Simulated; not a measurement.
# PdS₂: electron bands

A single layer of PdS₂ with a hexagonal cell, 2.5 Å from its lowest to its highest nuclei, with a = 3.553 Å in the plane. These bands were computed with PBE (a plane-wave cutoff of 420 eV and 12 × 12 × 1 k-points). Dots are the computed points. Zero is the top of the valence band.

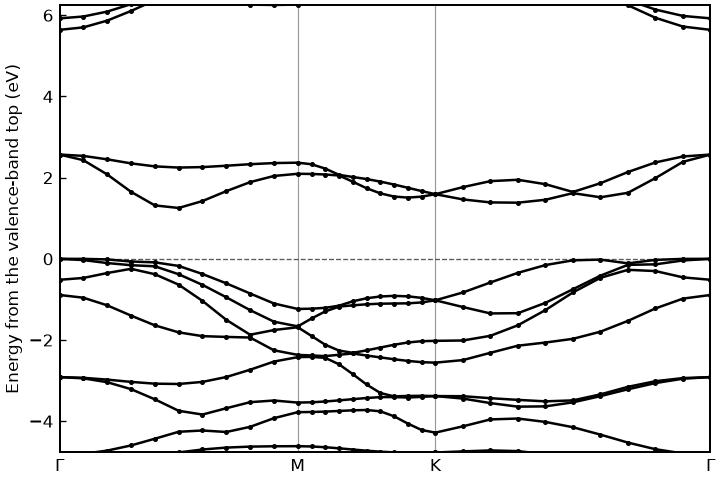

## Read from the plot

1. Where on the path is the highest filled state?
2. Where is the bottom of the conduction band?
3. Is the gap on this path direct, and how large is it?

## Answers

1. At Γ.
2. Between Γ and M (about 50 % of the way from Γ).
3. Indirect, 1.25 eV; the smallest vertical gap is 1.40 eV.

Gaps from PBE tend to fall short of measured ones, often by a third or more. Spin–orbit coupling isn't included.

Cost of the run (SCF and bands, PBE, PdS2, 3 atoms, k-mesh 12×12×1, cutoff 420 eV): 3.7 s of wall time on 8 threads of Arm Neoverse V2, shared host.
